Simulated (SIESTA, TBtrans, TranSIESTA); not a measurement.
## Green-function transport: Sb chain with one bond drawn out by 0.3 Å, first of a series

Aim: the trend of the conductance over a series that starts from Sb chain with one bond drawn out by 0.3 Å. The current runs along the third cell vector; the first and last atoms are layers of the leads.

Program: SIESTA 5.4.2, TranSIESTA 5.4.2 and TBtrans 5.4.2. Level of theory: PBEsol, numerical atomic orbitals (SZP), PseudoDojo norm-conserving files converted to PSML; Green functions with half-infinite leads, in the first sound run; inputs show where later runs differ. Results are calculated unless marked as measured.

## (1) Starting point

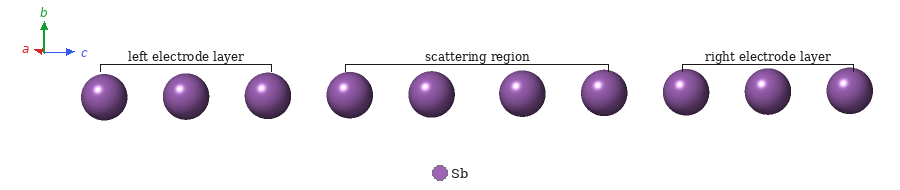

Start, viewed from the side, with the c axis across the page; antimony purple.

The cell holds 10 atoms: 10 Sb. Its edges and angles: a = 9.000 Å, b = 9.000 Å, c = 27.800 Å, α = 90.0°, β = 90.0°, γ = 90.0°. Regions: left electrode layer, 3 atoms (3 Sb); scattering region, 4 atoms (4 Sb); right electrode layer, 3 atoms (3 Sb). Vacuum lies along a and b. The structure's axis is c.

Coordinates:

```cif
data_structure
_symmetry_space_group_name_H-M 'P 1'
_symmetry_Int_Tables_number 1
_cell_length_a 9.0000
_cell_length_b 9.0000
_cell_length_c 27.8000
_cell_angle_alpha 90.000
_cell_angle_beta 90.000
_cell_angle_gamma 90.000
_cell_volume 2251.80
loop_
_atom_site_label
_atom_site_type_symbol
_atom_site_fract_x
_atom_site_fract_y
_atom_site_fract_z
_atom_site_occupancy
Sb1 Sb 0.50000 0.50000 0.04946 1
Sb2 Sb 0.50000 0.50000 0.14838 1
Sb3 Sb 0.50000 0.50000 0.24730 1
Sb4 Sb 0.50000 0.50000 0.34622 1
Sb5 Sb 0.50000 0.50000 0.44514 1
Sb6 Sb 0.50000 0.50000 0.55486 1
Sb7 Sb 0.50000 0.50000 0.65378 1
Sb8 Sb 0.50000 0.50000 0.75270 1
Sb9 Sb 0.50000 0.50000 0.85162 1
Sb10 Sb 0.50000 0.50000 0.95054 1
```

## (2) The electrode

First the electrode alone: a periodic run of one principal layer, saved for the self-energies. Its Fermi level is the reference for all that follows.

The input, ELEC.fdf:

```
SystemLabel ELEC
NumberOfAtoms 3
NumberOfSpecies 1
%block ChemicalSpeciesLabel
  1 51 Sb
%endblock ChemicalSpeciesLabel
LatticeConstant 1.0 Ang
%block LatticeVectors
  9.000000 0.000000 0.000000
  0.000000 9.000000 0.000000
  0.000000 0.000000 8.250000
%endblock LatticeVectors
AtomicCoordinatesFormat Ang
%block AtomicCoordinatesAndAtomicSpecies
  4.500000 4.500000 1.375000 1
  4.500000 4.500000 4.125000 1
  4.500000 4.500000 6.875000 1
%endblock AtomicCoordinatesAndAtomicSpecies
XC.Functional GGA
XC.Authors PBEsol
PAO.BasisSize SZP
PAO.EnergyShift 0.01 Ry
PAO.SplitNorm 0.15
Mesh.Cutoff 250 Ry
ElectronicTemperature 300 K
Spin non-polarized
MaxSCFIterations 200
SCF.MustConverge true
SCF.DM.Tolerance 0.0001
SCF.H.Tolerance 0.001 eV
SCF.Mixer.Method Pulay
SCF.Mixer.Weight 0.1
SCF.Mixer.History 10
WriteMullikenPop 1
%block kgrid.MonkhorstPack
  1 0 0 0.0
  0 1 0 0.0
  0 0 38 0.0
%endblock kgrid.MonkhorstPack
Diag.ParallelOverK true
TS.HS.Save true
TS.DE.Save true
```

Run with:

```sh
OMP_NUM_THREADS=1 mpirun -n 4 siesta ELEC.fdf > s0.lead.out
```

The log of the run:

```text
[set-up: chosen lines alone; mixer, timer, moment and ruler lines and repeats of a warning are left out throughout]
                           *  WELCOME TO SIESTA  *
reinit: Reading from file ELEC.fdf
reinit: System Label: ELEC
Semicore shell(s) with 10 electrons included in the valence for Sb
%block PAO.Basis                 # Define Basis set
# WARNING: This information might be incomplete!
Sb                    4                    # Species label, number of l-shells
 n=5   0   1                         # n, l, Nzeta
   5.296
   1.000
 n=5   1   1                         # n, l, Nzeta
   6.776
   1.000
 n=4   2   1                         # n, l, Nzeta
   3.101
   1.000
 n=5   2   1                         # n, l, Nzeta
   6.776
   1.000
%endblock PAO.Basis
siesta: System type = chain
initatomlists: Number of atoms, orbitals, and projectors:      3    42    54
redata: Spin configuration                          = none
redata: Mesh Cutoff                                 =   250.0000 Ry
redata: Max. number of SCF Iter                     =      200
Total number of electrons:    45.000000
siesta: k-grid: Number of k-points = 20
Attempting to read DM from file... Failed...
InitMesh: MESH = 90 x 90 x 80 = 648000
InitMesh: Mesh cutoff (required, used) =   250.000   259.881 Ry
[...]
iscf     Eharris(eV)        E_KS(eV)     FreeEng(eV)     dDmax    Ef(eV) dHmax(eV)
   scf:    1    -7405.121783    -7402.051988    -7402.058664  0.526132 -3.707059  3.204112
   scf:    2    -7402.128005    -7402.090288    -7402.096941  0.009243 -3.809506  2.802207
   scf:    3    -7402.276067    -7402.191111    -7402.197950  0.049099 -4.475090  0.134925
   scf:    4    -7402.191097    -7402.191154    -7402.197990  0.004269 -4.522051  0.050782
   scf:    5    -7402.191380    -7402.191283    -7402.198137  0.002141 -4.511936  0.012651
   scf:    6    -7402.191296    -7402.191290    -7402.198135  0.000535 -4.506458  0.010236
   scf:    7    -7402.191279    -7402.191285    -7402.198139  0.000441 -4.510900  0.006615
   scf:    8    -7402.191287    -7402.191286    -7402.198140  0.000075 -4.510032  0.000495
SCF Convergence by DM+H criterion
max |DM_out - DM_in|         :     0.0000749948
max |H_out - H_in|      (eV) :     0.0004947926
SCF cycle converged after 8 iterations
[...]
siesta: E_KS(eV) =            -7402.1913
[...]
Max    0.001459    constrained
[...]
siesta: Final energy (eV):
siesta:  Band Struct. =   -1126.959619
siesta:       Kinetic =    4337.310405
siesta:       Hartree =    4797.154200
siesta:         Edftu =       0.000000
siesta:       Eso     =       0.000000
siesta:    Ext. field =       0.000000
siesta:         Exch. =   -1719.981116
siesta:         Corr. =    -112.561864
siesta:     Bulk bias =       0.000000
siesta:   Exch.-corr. =   -1832.542980
siesta:  Ion-electron =  -13935.890840
siesta:       Ion-ion =    -768.222070
siesta:       Ekinion =       0.000000
siesta: D3 dispersion =       0.000000
siesta:         Total =   -7402.191286
siesta:         Fermi =      -4.510032
[...]
WARNING: BASIS_ENTHALPY and BASIS_HARRIS_ENTHALPY files are deprecated. They will be removed in future releases.
[...]
Mulliken Atomic Populations:
Atom #   charge [q] valence [e]  Species
     1    -0.000000   15.000000  Sb
     2     0.000001   14.999999  Sb
     3    -0.000000   15.000000  Sb
--------------------
 Total    -0.000000
[...]
Job completed
Job completed
```

Wall time 2.1 s (4 MPI ranks of Arm Neoverse V2, shared host); peak memory 0.68 GiB.

Numbers from this step:

- free energy: -7402.1981 eV
- Fermi energy: -4.510 eV
- orbitals: 42
- largest coupling past the next principal layer: 0 eV

SIESTA lists orbital radii in bohr. The longest on the lead's atoms, 6.78 bohr, is 3.59 Å, so two such orbitals overlap up to 7.17 Å; the nearest atoms of layers two apart are 11.00 Å apart. The projectors of the pseudopotentials let the Hamiltonian reach a little farther than the overlap.

A principal layer may touch only the next one. The stored Hamiltonian has no element past the next layer.

## (3) The junction at zero bias, case stretch 0.3 Å

This step: PBEsol, numerical atomic orbitals (SZP), PseudoDojo norm-conserving files converted to PSML; open system by non-equilibrium Green functions (TranSIESTA 5.4.2).

The scattering region is made self-consistent with the leads attached; the density comes from a contour in the complex plane, and the charge is free to flow in or out.

The input, DEV.fdf:

```
SystemLabel DEV
NumberOfAtoms 10
NumberOfSpecies 1
%block ChemicalSpeciesLabel
  1 51 Sb
%endblock ChemicalSpeciesLabel
LatticeConstant 1.0 Ang
%block LatticeVectors
  9.000000 0.000000 0.000000
  0.000000 9.000000 0.000000
  0.000000 0.000000 27.800000
%endblock LatticeVectors
AtomicCoordinatesFormat Ang
%block AtomicCoordinatesAndAtomicSpecies
  4.500000 4.500000 1.375000 1
  4.500000 4.500000 4.125000 1
  4.500000 4.500000 6.875000 1
  4.500000 4.500000 9.625000 1
  4.500000 4.500000 12.375000 1
  4.500000 4.500000 15.425000 1
  4.500000 4.500000 18.175000 1
  4.500000 4.500000 20.925000 1
  4.500000 4.500000 23.675000 1
  4.500000 4.500000 26.425000 1
%endblock AtomicCoordinatesAndAtomicSpecies
XC.Functional GGA
XC.Authors PBEsol
PAO.BasisSize SZP
PAO.EnergyShift 0.01 Ry
PAO.SplitNorm 0.15
Mesh.Cutoff 250 Ry
ElectronicTemperature 300 K
Spin non-polarized
MaxSCFIterations 200
SCF.MustConverge true
SCF.DM.Tolerance 0.002
SCF.H.Tolerance 0.03 eV
TS.SCF.DM.Tolerance 0.0001
TS.SCF.H.Tolerance 2.205e-04 Ry
SCF.Mixer.Method Pulay
SCF.Mixer.Weight 0.1
SCF.Mixer.History 10
WriteMullikenPop 1
%block kgrid.MonkhorstPack
  1 0 0 0.0
  0 1 0 0.0
  0 0 6 0.0
%endblock kgrid.MonkhorstPack
%block TS.Elecs
  Left
  Right
%endblock TS.Elecs
%block TS.Elec.Left
  HS ELEC.TSHS
  DM-init bulk
  chemical-potential Left
  semi-inf-direction -A3
  electrode-position 1
  bulk true
  Eta 0.0001 eV
  Out-of-core true
  tbt.Out-of-core false
%endblock TS.Elec.Left
%block TS.Elec.Right
  HS ELEC.TSHS
  DM-init bulk
  chemical-potential Right
  semi-inf-direction +A3
  electrode-position end -1
  bulk true
  Eta 0.0001 eV
  Out-of-core true
  tbt.Out-of-core false
%endblock TS.Elec.Right
%block TS.ChemPots
  Left
  Right
%endblock TS.ChemPots
%block TS.ChemPot.Left
  mu V/2
  contour.eq
    begin
      C-Left
      T-Left
    end
%endblock TS.ChemPot.Left
%block TS.Contour.C-Left
  part circle
  from -50.0 eV + V/2 to -10 kT + V/2
  points 25
  method g-legendre
%endblock TS.Contour.C-Left
%block TS.Contour.T-Left
  part tail
  from prev to inf
  points 10
  method g-fermi
%endblock TS.Contour.T-Left
%block TS.ChemPot.Right
  mu -V/2
  contour.eq
    begin
      C-Right
      T-Right
    end
%endblock TS.ChemPot.Right
%block TS.Contour.C-Right
  part circle
  from -50.0 eV - V/2 to -10 kT - V/2
  points 25
  method g-legendre
%endblock TS.Contour.C-Right
%block TS.Contour.T-Right
  part tail
  from prev to inf
  points 10
  method g-fermi
%endblock TS.Contour.T-Right
TS.Elecs.Neglect.Principal true
TS.Contours.Eq.Pole 2.5 eV
%block TS.Contours.nEq
  neq
%endblock TS.Contours.nEq
%block TS.Contour.nEq.neq
  part line
  from -|V|/2 - 5 kT to |V|/2 + 5 kT
  delta 0.02 eV
  method mid-rule
%endblock TS.Contour.nEq.neq
SaveElectrostaticPotential true
DM.UseSaveDM true
SolutionMethod transiesta
TS.Voltage 0 eV
TS.SCF.dQ.Converge false
TS.Contours.nEq.Eta 0.005 eV
```

Run with:

```sh
OMP_NUM_THREADS=1 mpirun -n 4 siesta DEV.fdf > s0.scf0.out
```

The log of the run:

```text
[set-up: chosen lines alone; mixer, timer, moment and ruler lines and repeats of a warning are left out throughout]
                           *  WELCOME TO SIESTA  *
reinit: Reading from file DEV.fdf
reinit: System Label: DEV
Semicore shell(s) with 10 electrons included in the valence for Sb
# WARNING: This information might be incomplete!
siesta: System type = chain
initatomlists: Number of atoms, orbitals, and projectors:     10   140   180
redata: Spin configuration                          = none
redata: Mesh Cutoff                                 =   250.0000 Ry
redata: Max. number of SCF Iter                     =      200
Total number of electrons:   150.000000
siesta: k-grid: Number of k-points = 4
ts: Voltage                                         =    0.0000 Volts
ts: Electronic temperature                          =  300.000000 K
ts: Solution method                                 =    BTD
ts:           >> Electrodes <<
ts: >> Left
ts:   Semi-infinite direction for electrode         = negative wrt. E3
ts:   Chemical shift                                =    0.000000 eV
ts:   Electronic temperature                        =  300.000000 K
ts:   Bulk H, S in electrode region                 =    T
ts: >> Right
ts:   Semi-infinite direction for electrode         = positive wrt. E3
ts:   Chemical shift                                =    0.000000 eV
ts:   Electronic temperature                        =  300.000000 K
ts:   Bulk H, S in electrode region                 =    T
ts:            >> Residual contour <<
ts:    Number of poles                              =   16
ts:          >> Equilibrium contour <<
 Left principal cell is perfect!
 Right principal cell is perfect!
Attempting to read DM, EDM from TSDE file... Failed...
Attempting to read DM from file... Failed...
transiesta: Initialization run using siesta
InitMesh: MESH = 90 x 90 x 270 = 2187000
InitMesh: Mesh cutoff (required, used) =   250.000   260.699 Ry
[...]
iscf     Eharris(eV)        E_KS(eV)     FreeEng(eV)     dDmax    Ef(eV) dHmax(eV)
   scf:    1   -24684.517855   -24673.316925   -24673.339171  0.544718 -3.725683  3.448430
   scf:    2   -24673.496172   -24673.416849   -24673.439381  0.013805 -3.810054  3.222645
   scf:    3   -24673.557650   -24673.511492   -24673.537554  0.012594 -3.975493  2.452552
   scf:    4   -24673.926003   -24673.773766   -24673.797074  0.055606 -4.487461  0.617003
   scf:    5   -24673.817859   -24673.803150   -24673.825922  0.018848 -4.537666  0.175928
   scf:    6   -24673.806131   -24673.805316   -24673.827998  0.006497 -4.558038  0.033782
   scf:    7   -24673.804961   -24673.805194   -24673.828292  0.001618 -4.554854  0.035921
   scf:    8   -24673.804465   -24673.804966   -24673.828297  0.001568 -4.562664  0.040687
   scf:    9   -24673.804723   -24673.804860   -24673.828465  0.000640 -4.561838  0.026105
SCF Convergence by DM+H criterion
max |DM_out - DM_in|         :     0.0006404915
max |H_out - H_in|      (eV) :     0.0261052713
SCF cycle converged after 9 iterations
[...]
*  WELCOME TO TRANSIESTA  *
[...]
transiesta: Initializing bulk DM in electrodes.
[...]
transiesta: Charge distribution, target =    150.00000
Total charge                  [Q]  :    149.96906
Device                        [D]  :     59.13844
Left                          [E1] :    44.13194
Left                 / device [C1] :     0.84934
Right                         [E2] :    44.13194
Right                / device [C2] :     0.84934
Other                         [O]  :      0.86806
Excess charge                [dQ]  : -3.09390E-02
ts-q:         D        E1        C1        E2        C2         dQ
ts-q:    59.109    44.132     0.849    44.132     0.849 -0.613E-01
[...]
iscf     Eharris(eV)        E_KS(eV)     FreeEng(eV)     dDmax    Ef(eV) dHmax(eV)
ts-scf:    1   -30222.169338   -30222.236148   -30222.236148  0.018146 -4.561838  0.277880
ts-q:    59.154    44.132     0.855    44.132     0.855 -0.477E-02
ts-scf:    2   -30222.927213   -30222.582633   -30222.582633  0.008906 -4.561838  0.136853
ts-q:    59.124    44.132     0.855    44.132     0.855 -0.352E-01
ts-scf:    3   -30222.305988   -30222.446964   -30222.446964  0.004941 -4.561838  0.131666
ts-q:    59.137    44.132     0.856    44.132     0.856 -0.182E-01
ts-scf:    4   -30222.650697   -30222.548310   -30222.548310  0.001261 -4.561838  0.060253
ts-q:    59.134    44.132     0.860    44.132     0.860 -0.154E-01
ts-scf:    5   -30222.667574   -30222.607892   -30222.607892  0.001420 -4.561838  0.016693
ts-q:    59.135    44.132     0.859    44.132     0.859 -0.152E-01
ts-scf:    6   -30222.592649   -30222.600276   -30222.600276  0.000768 -4.561838  0.006162
ts-q:    59.133    44.132     0.859    44.132     0.859 -0.163E-01
ts-scf:    7   -30222.597335   -30222.598869   -30222.598869  0.000603 -4.561838  0.023685
ts-q:    59.135    44.132     0.859    44.132     0.859 -0.155E-01
ts-scf:    8   -30222.597827   -30222.598327   -30222.598327  0.000624 -4.561838  0.000988
ts-q:    59.135    44.132     0.859    44.132     0.859 -0.156E-01
ts-scf:    9   -30222.597297   -30222.597815   -30222.597815  0.000017 -4.561838  0.001551
SCF Convergence by DM+H criterion
max |DM_out - DM_in|         :     0.0000169686
max |H_out - H_in|      (eV) :     0.0015513364
     Q(TS) - Q(dev)          :    -0.0155744171
SCF cycle converged after 9 iterations
[...]
siesta: E_KS(eV) =           -24673.8115
[...]
Max    0.674243    constrained
[...]
Max    0.674243    constrained
[...]
transiesta: Charge distribution, target =    150.00000
Total charge                  [Q]  :    149.98443
Device                        [D]  :     59.13469
Left                          [E1] :    44.13194
Left                 / device [C1] :     0.85890
Right                         [E2] :    44.13194
Right                / device [C2] :     0.85890
Other                         [O]  :      0.86806
Excess charge                [dQ]  : -1.55744E-02
[...]
siesta: Final energy (eV):
siesta:  Band Struct. =   -3762.549262
siesta:       Kinetic =   14456.862076
siesta:       Hartree =   15903.543101
siesta:         Edftu =       0.000000
siesta:       Eso     =       0.000000
siesta:    Ext. field =       0.000000
siesta:         Exch. =   -5732.560960
siesta:         Corr. =    -375.023183
siesta:     Bulk bias =       0.000000
siesta:   Exch.-corr. =   -6107.584144
siesta:  Ion-electron =  -46285.382531
siesta:       Ion-ion =   -2641.250037
siesta:       Ekinion =       0.000000
siesta: D3 dispersion =       0.000000
siesta:         Total =  -24673.811536
ts:         E-dN  =       0.000000
ts:     Band Stru =   -1509.943824
ts:       Kinetic =    5787.271064
ts:      Ion-elec =  -43164.577799
ts:         Total =  -30222.597815
siesta:         Fermi =      -4.561838
siesta: Atomic forces (eV/Ang):
siesta:      1    0.000000   -0.000000    0.004900
siesta:      2    0.000000    0.000000    0.026284
siesta:      3   -0.000000   -0.000000   -0.119543
siesta:      4   -0.000000    0.000000    0.499255
siesta:      5    0.000000    0.000000    0.674240
siesta:      6   -0.000000   -0.000000   -0.674243
siesta:      7   -0.000000    0.000000   -0.499254
siesta:      8    0.000000   -0.000000    0.119544
siesta:      9    0.000000    0.000000   -0.026283
siesta:     10   -0.000000    0.000000   -0.004900
siesta: ----------------------------------------
siesta:    Tot   -0.000000    0.000000   -0.000000
[...]
WARNING: BASIS_ENTHALPY and BASIS_HARRIS_ENTHALPY files are deprecated. They will be removed in future releases.
[...]
Mulliken Atomic Populations:
Atom #   charge [q] valence [e]  Species
     1    -0.000000   15.000000  Sb
     2    -0.000120   15.000120  Sb
     3     0.004700   14.995300  Sb
     4     0.001104   14.998896  Sb
     5     0.002103   14.997897  Sb
     6     0.002103   14.997897  Sb
     7     0.001104   14.998896  Sb
     8     0.004700   14.995300  Sb
     9    -0.000120   15.000120  Sb
    10    -0.000000   15.000000  Sb
--------------------
 Total     0.015574
[...]
dhscf: Vacuum level (max, mean) =    0.052536    0.019738 eV
[...]
Job completed
Job completed
```

Run time: 9.7 s. Hardware: 4 MPI ranks; peak memory 0.92 GiB.

Numbers from this step:

```
orbitals                         : 140
excess charge of the open region : -0.0156 e
```

The open region is not held to a fixed charge; it ends 0.016 electron under neutrality, which is small.

(Continued in part 2 of 5.)

[Logs are printed without paths, hosts, clocks, repeated set-up lines and the standing remarks that a program may print on its own settings, such as how far it seeks lower states.]

[Hosts, paths, dates, database ids (printed as entryN), source tags and the programs' standing remarks are cut or masked in the printed files.]

[The hand estimate by Mott's formula is printed only where it lies within 25 % of the full integral.]
